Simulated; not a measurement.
**HF···CH2F2 (SMILES F.FCF): density, localisation and related maps**

```xyz
7

F    -0.1025   -0.5552   -2.3462
H    -0.1443    0.1737   -1.7751
F     0.0341    0.9818   -0.1297
C     0.1086    0.0276    0.8524
F    -1.1041   -0.0807    1.4190
H     0.3793   -0.9204    0.3832
H     0.8290    0.3732    1.5962
```

Geometry: PBE0-D4/def2-TZVP.

Level of theory: RKS PBE0-D4/def2-TZVPPD.

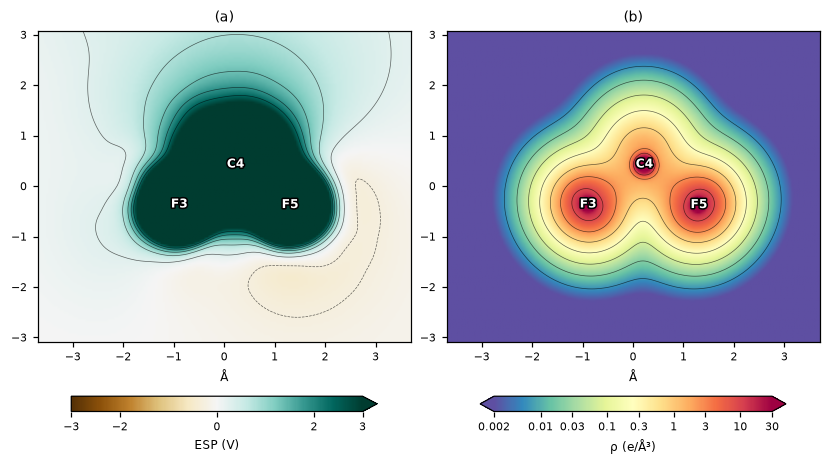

Figure 1. (a) electrostatic potential; (b) electron density on the plane of atoms F3, C4 and F5.

**What does the map show?**

Atoms in the plane: F and C.
C–F (1.34 Å): ρ at the midpoint is about 2.3 e/Å³.
Outside the dense part of the complex the potential is most negative (−0.5 V) near F5.

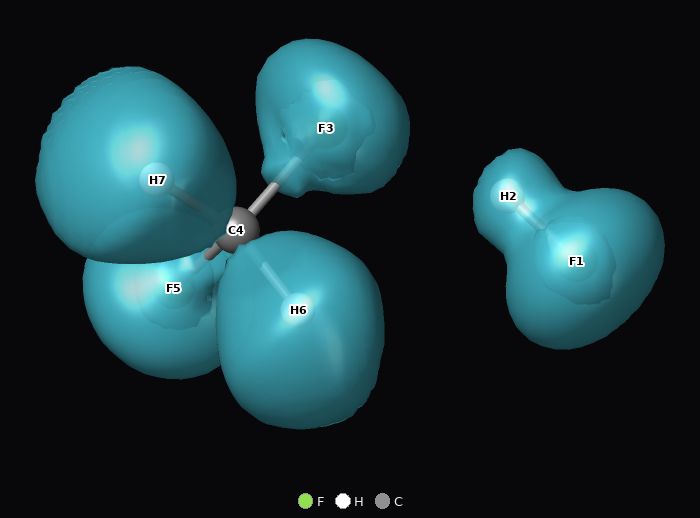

Figure 2. Isosurface of the electron localisation function at 0.75 (cyan), seen across its widest extent. Only the valence region is drawn (cores and ρ < 0.01 e/Å³ removed).

**What do the ELF domains correspond to?**

At this value the surface marks out two regions around hydrogen nuclei, two regions on F in which the atom's valence shell and bonds are merged and one joined region spread over several atoms (F, H), in which their bonds and any lone pairs are merged. Along the contacts the grid gives the following. F3···H2 (1.84 Å): the ELF dips to about 0.05 between them (a closed-shell contact with the geometry of a hydrogen bond). C–F (1.34 Å): the ELF peaks at about 0.85 between the atoms; a shared but strongly polarised pair.

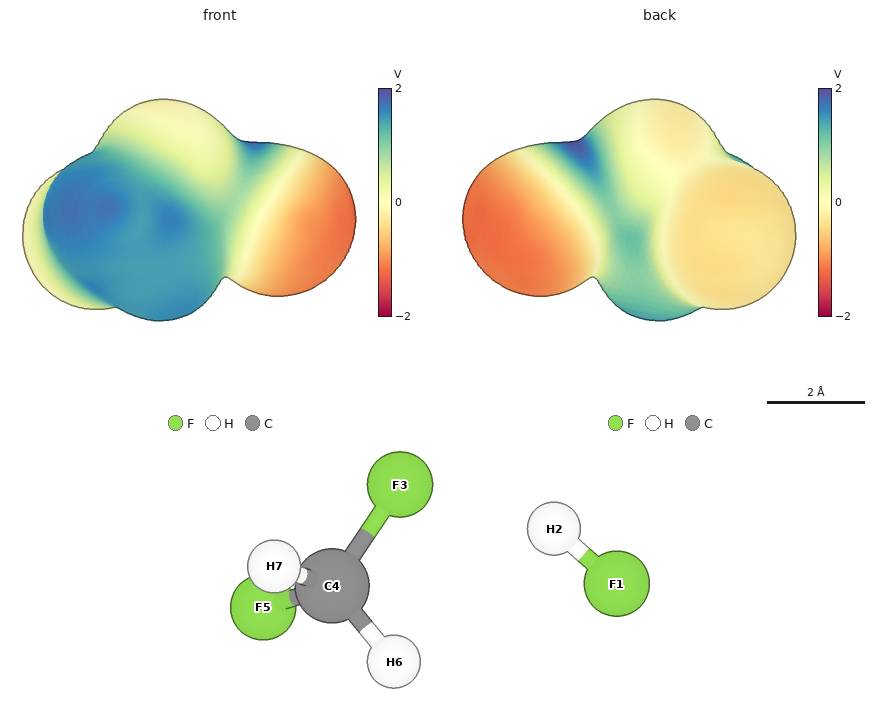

Figure 3. The electrostatic potential painted on the density surface at 0.002 e/bohr³, seen from the front and from behind; the colour scale runs from red (negative) to blue (positive). The bare structure is drawn below in the same view.

**Which sites attract a positive test charge, and which a negative one?**

A positive charge is drawn to the negative regions and a negative charge to the positive ones. The most negative region (about −1.2 V, or −28 kcal/mol for a unit charge) lies over F1, the most positive (about +1.8 V, or +42 kcal/mol for a unit charge) over H2.

Cost: the PBE0-D4/def2-TZVPPD run behind this (7 atoms in its input) took 0.85 s of wall time on 4 threads of Intel Xeon 6975P-C. Launch command: `dft run in.yaml --threads 4 --pin off --events-out ev --progress --plain --max-ram 9574MiB`. The host was shared, so the time is rough. The program was a development build.
